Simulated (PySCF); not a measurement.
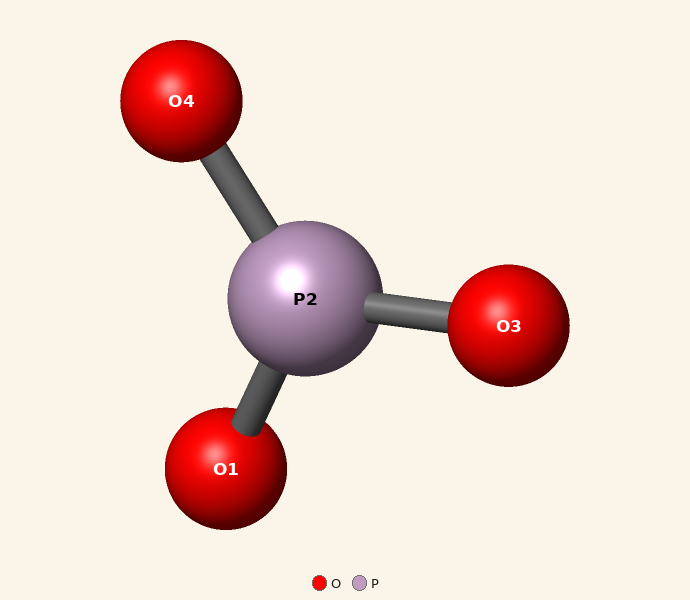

State: charge −1, singlet. Computed geometry: PBE0-D3(BJ)/def2-SVP optimisation. No frequency run is at hand to confirm it as a minimum. Properties computed with B3LYP/pcJ-1 indirect spin-spin coupling, non-relativistic, gas phase (PySCF 2.14.0). Isotopes: 17O, 31P.

Give the spin–spin coupling constants of these pairs, with the number of bonds between them: O1/P2, P2/O4, P2/O3, O1/O3, O1/O4, O3/O4.

| pair | bonds apart | J (Hz) |
| --- | --- | --- |
| O1, P2 | 1 | 268.1 |
| P2, O4 | 1 | 268.2 |
| P2, O3 | 1 | 268.3 |
| O1, O3 | 2 | −10.2 |
| O1, O4 | 2 | −10.2 |
| O3, O4 | 2 | −10.2 |

Timing: the B3LYP/pcJ-1 indirect spin-spin coupling run behind this (4 atoms in its input) took 5 s of wall time on one thread of Arm Neoverse V2, with a peak memory of 0.47 GiB. The host was shared, so the time is rough.
